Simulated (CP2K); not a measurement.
# C2H5ClSi (SMILES ClC1C[SiH2]1): AM1

Aim: the vertical singlet–triplet gap of C2H5ClSi at AM1, from 2 runs. 

The results are computed with CP2K 2026.2.

1 further run of the same task is left out (set aside as unsound or not needed).

## 1. The system as given

C2H5ClSi: 9 atoms, total charge 0, spin state singlet. SMILES: `ClC1C[SiH2]1`. The shape is that of a PBE0-D4/def2-TZVP optimisation.

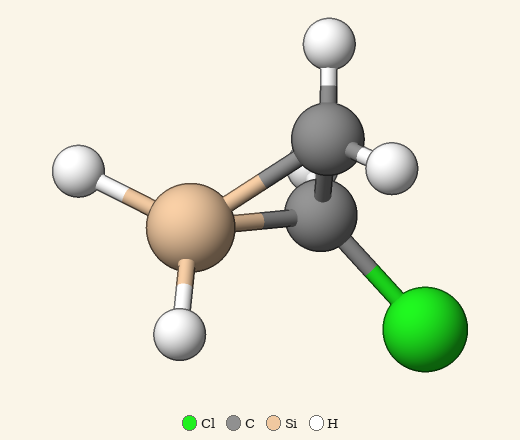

The structure, seen from a chosen angle (chlorine green, carbon grey, silicon light orange, hydrogen white).

## 2. The energy at AM1

molecule.xyz

```xyz
9

Cl    -0.610200    -0.416600    -2.254300
C     -0.442600     0.373500    -0.689900
C      0.930400     0.305100    -0.014300
Si    -0.417500    -0.575100     0.903900
H     -0.899600     1.356600    -0.714500
H      1.659300    -0.322300    -0.518200
H      1.345700     1.248900     0.324100
H     -0.452800    -2.048100     0.838700
H     -1.023900     0.031800     2.107300
```

run.inp

```
&FORCE_EVAL
   METHOD Quickstep
   &DFT
      &QS
         METHOD AM1
         EPS_DEFAULT 1.0E-10
         &SE
            &COULOMB
               CUTOFF [angstrom] 50
               RC_RANGE [angstrom] 0
            &END COULOMB
            &EXCHANGE
               CUTOFF [angstrom] 50
               RC_RANGE [angstrom] 0
            &END EXCHANGE
         &END SE
      &END QS
      &POISSON
         PERIODIC NONE
         POISSON_SOLVER ANALYTIC
      &END POISSON
      &SCF
         SCF_GUESS ATOMIC
         EPS_SCF 1.0E-07
         MAX_SCF 40
         &OT
            MINIMIZER DIIS
            PRECONDITIONER FULL_ALL
         &END OT
         &OUTER_SCF
            EPS_SCF 1.0E-07
            MAX_SCF 5
         &END OUTER_SCF
      &END SCF
      &PRINT
         &MOMENTS
            PERIODIC F
            REFERENCE COM
            MAX_MOMENT 1
         &END MOMENTS
         &MO_CUBES
            NLUMO 5
            NHOMO -1
            WRITE_CUBE F
         &END MO_CUBES
         &HIRSHFELD OFF
         &END HIRSHFELD
      &END PRINT
   &END DFT
   &SUBSYS
      &CELL
         ABC 12.7 13.4 14.4
         PERIODIC NONE
      &END CELL
      &TOPOLOGY
         COORD_FILE_NAME molecule.xyz
         COORD_FILE_FORMAT XYZ
         &CENTER_COORDINATES
         &END CENTER_COORDINATES
      &END TOPOLOGY
   &END SUBSYS
&END FORCE_EVAL

&GLOBAL
   PROJECT run
   RUN_TYPE ENERGY
   PRINT_LEVEL MEDIUM
&END GLOBAL
```

On the command line:

```console
$ OMP_NUM_THREADS=1 cp2k.psmp run.inp > run.out
```

The program printed:

```text
CP2K| version string:                                       CP2K version 2026.2
[...]
 GLOBAL| Method name                                                        CP2K
[...]
 GLOBAL| Run type                                                         ENERGY
[...]
                             - Atoms:                                          9
[...]
                             - Spherical basis functions:                     21
[...]
 Number of electrons:                                                         24
[...]
     1 OT DIIS     0.15E+00    0.0     0.44079211       -24.6134788266 -2.46E+01
[...]
    10 OT DIIS     0.15E+00    0.0     0.00000007       -28.7224805263 -4.69E-13
  *** SCF run converged in    10 steps ***
  Core-core repulsion energy [eV]:                           1368.51017588728632
  Core Hamiltonian energy [eV]:                             -1226.28321345960921
  Two-electron integral energy [eV]:                        -1847.61081067991290
  Electronic energy [eV]:                                   -2150.08861879956567
  Total energy [eV]:                                         -781.57844291227912
  Atomic reference energy [eV]:                               781.88902044144629
  Heat of formation [kcal/mol]:                                 7.16208853432364
[...]
 SE_DIPOLE| Moment [Debye]         -0.15994245      -0.23351388      -1.82595555
 SE_DIPOLE| Derivative [a.u.]       0.00000000       0.00000000       0.00000000
 *** WARNING in qs_scf_post_se.F:140 :: Printing of MO cube files not ***
 *** implemented for Semi-Empirical method.                           ***
 ENERGY| Total FORCE_EVAL ( QS ) energy [hartree]            -28.722480526251005
[...]
```

Wall time 0.48 s (1 thread of Arm Neoverse V2, shared host).

## 3. The triplet, same level

molecule.xyz is that of step 2.

gas.inp

```
&GLOBAL
    PROJECT_NAME gas
    RUN_TYPE ENERGY
    PRINT_LEVEL MEDIUM
&END GLOBAL
&FORCE_EVAL
    METHOD Quickstep
    &DFT
        MULTIPLICITY 3
        LSD T
        &QS
            METHOD AM1
            EPS_DEFAULT 1.0E-10
            &SE
                &COULOMB
                    CUTOFF [angstrom] 50
                    RC_RANGE [angstrom] 0
                &END COULOMB
                &EXCHANGE
                    CUTOFF [angstrom] 50
                    RC_RANGE [angstrom] 0
                &END EXCHANGE
            &END SE
        &END QS
        &POISSON
            PERIODIC NONE
            POISSON_SOLVER ANALYTIC
        &END POISSON
        &SCF
            SCF_GUESS ATOMIC
            EPS_SCF 1.0E-07
            MAX_SCF 40
            &OT
                MINIMIZER DIIS
                PRECONDITIONER FULL_ALL
            &END OT
            &OUTER_SCF
                EPS_SCF 1.0E-07
                MAX_SCF 5
            &END OUTER_SCF
        &END SCF
        &PRINT
            &MOMENTS
                PERIODIC F
                REFERENCE COM
                MAX_MOMENT 1
            &END MOMENTS
            &MO_CUBES
                NLUMO 5
                NHOMO -1
                WRITE_CUBE F
            &END MO_CUBES
            &HIRSHFELD OFF
            &END HIRSHFELD
        &END PRINT
    &END DFT
    &SUBSYS
        &CELL
            ABC 12.7 13.4 14.4
            PERIODIC NONE
        &END CELL
        &TOPOLOGY
            COORD_FILE_NAME molecule.xyz
            COORD_FILE_FORMAT XYZ
            &CENTER_COORDINATES
            &END CENTER_COORDINATES
        &END TOPOLOGY
    &END SUBSYS
&END FORCE_EVAL
```

On the command line:

```console
$ OMP_NUM_THREADS=1 cp2k.psmp -i gas.inp -o gas.out
```

The program printed:

```text
CP2K| version string:                                       CP2K version 2026.2
[...]
 GLOBAL| Method name                                                        CP2K
[...]
 GLOBAL| Run type                                                         ENERGY
[...]
                             - Atoms:                                          9
[...]
                             - Spherical basis functions:                     21
[...]
 Number of electrons:                                                         13
[...]
     1 OT DIIS     0.15E+00    0.0     0.21237914       -24.6494891050 -2.46E+01
[...]
    21 OT DIIS     0.15E+00    0.0     0.00000003       -28.6246618856 -5.15E-12
  *** SCF run converged in    21 steps ***
  Core-core repulsion energy [eV]:                           1368.51017588728632
  Core Hamiltonian energy [eV]:                             -1220.74440040828358
  Two-electron integral energy [eV]:                        -1853.36487562572756
  Electronic energy [eV]:                                   -2147.42683822114759
  Total energy [eV]:                                         -778.91666233386093
  Atomic reference energy [eV]:                               781.88902044144629
  Heat of formation [kcal/mol]:                                68.54421174425219
[...]
 SE_DIPOLE| Moment [Debye]         -0.90066992      -1.02175042      -0.43917345
 SE_DIPOLE| Derivative [a.u.]       0.00000000       0.00000000       0.00000000
 *** WARNING in qs_scf_post_se.F:140 :: Printing of MO cube files not ***
 *** implemented for Semi-Empirical method.                           ***
 ENERGY| Total FORCE_EVAL ( QS ) energy [hartree]            -28.624661885624356
[...]
```

Run time: 0.91 s. Hardware: 1 thread of Arm Neoverse V2, shared host.

## 4. Summary of results

At AM1:

| quantity | value |
| --- | --- |
| singlet: total energy | -28.72248 Eh |
| singlet: dipole moment | 1.85 D |
| singlet: heat of formation | 7.2 kcal/mol |
| triplet: total energy | -28.62466 Eh |
| triplet: dipole moment | 1.43 D |
| triplet: heat of formation | 68.5 kcal/mol |
| vertical energy of the triplet above the singlet | 2.662 eV |

At this shape the triplet lies 2.66 eV (61 kcal/mol) above the singlet.
